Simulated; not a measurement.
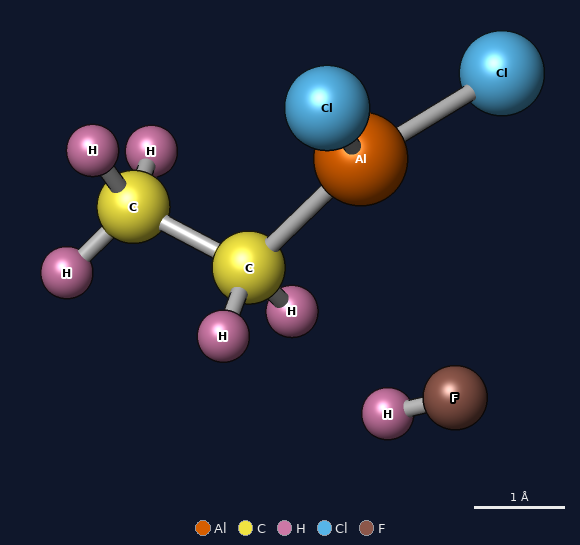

This is the input geometry for a relaxation of C2H6AlCl2F. The picture is a ball-and-stick view, seen at a tilt.

The run was meant to prepare an end point of a later path (reaction) calculation, from a guessed geometry; whether the relaxed structure still is that end point isn't judged here.

All numbers below come from RHF/6-31G* in the program.

The input:
```yaml
crystal:
  periodic: [false, false, false]
  atoms:
    - { symbol: Al, position_ang: [-0.037877, 0.190661, 0.126191] }
    - { symbol: C, position_ang: [0.057817, 0.117067, 2.090826] }
    - { symbol: H, position_ang: [-0.860253, -0.299733, 2.501959] }
    - { symbol: H, position_ang: [0.876564, -0.552924, 2.351743] }
    - { symbol: C, position_ang: [0.318496, 1.480832, 2.766858] }
    - { symbol: H, position_ang: [0.577163, 1.358696, 3.815751] }
    - { symbol: H, position_ang: [1.138734, 2.020122, 2.299375] }
    - { symbol: H, position_ang: [-0.561448, 2.117304, 2.720152] }
    - { symbol: Cl, position_ang: [1.743167, 0.295788, -0.984953] }
    - { symbol: Cl, position_ang: [-1.845718, 0.411615, -0.920724] }
    - { symbol: F, position_ang: [-0.307776, -2.548066, 0.968297] }
    - { symbol: H, position_ang: [-0.258169, -2.161063, 1.799725] }
basis:
  gaussian: { orbitals: "6-31G*" }
hamiltonian:
  xc: hf
relax:
  f_tol: 0.03
  max_steps: 50
output:
  orbitals: {}
```

Launched with:
```bash
dft run input.yaml --threads 2 --pin off --max-ram 3072MiB --backend cpu --events-out ev --progress --plain --runs-dir out
```

**Predict the outcome.**

After 9 accepted moves (10 points after the start) the energy has fallen by 0.384 eV. The largest force component goes from 0.36 to 0.024 eV/Å. The line search rejected the trial step at point 1 of the run, counted from 0. The largest move after the best rigid fit is that of F11, 0.68 Å. Largest moves by element: F 0.68 Å, H 0.66 Å, Al 0.36 Å, Cl 0.31 Å, C 0.20 Å. Among the contacts that change: Al1–F11 2.878 → 2.062 Å, Al1–Cl10 2.101 → 2.121 Å, F11–H12 0.918 → 0.924 Å. New bonds form, among them: Al1–F11 (2.88 → 2.06 Å). Among the angles between lasting bonds that change: C2–Al1–Cl10 122.9° → 119.5°. Cost: 21 s on 2 threads of Arm Neoverse V2 (shared host), peak memory 0.27 GiB.

The structure at the end:

```xyz
12

Al   -0.0653   -0.1035    0.3372
C     0.0926    0.1307    2.2838
H    -0.8071   -0.2530    2.7686
H     0.9190   -0.4797    2.6539
C     0.3162    1.5857    2.7418
H     0.4029    1.6536    3.8224
H     1.2253    2.0003    2.3172
H    -0.5077    2.2267    2.4425
Cl    1.6703    0.0237   -0.8735
Cl   -1.9049    0.3360   -0.6223
F    -0.2444   -2.1569    0.4100
H    -0.2563   -2.5333    1.2536
```

After the run, drawn alike:

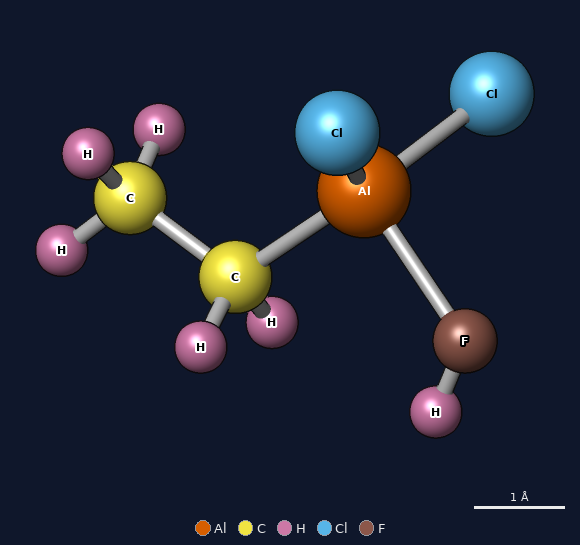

Limits of the set-up: Hartree-Fock leaves out electron correlation.
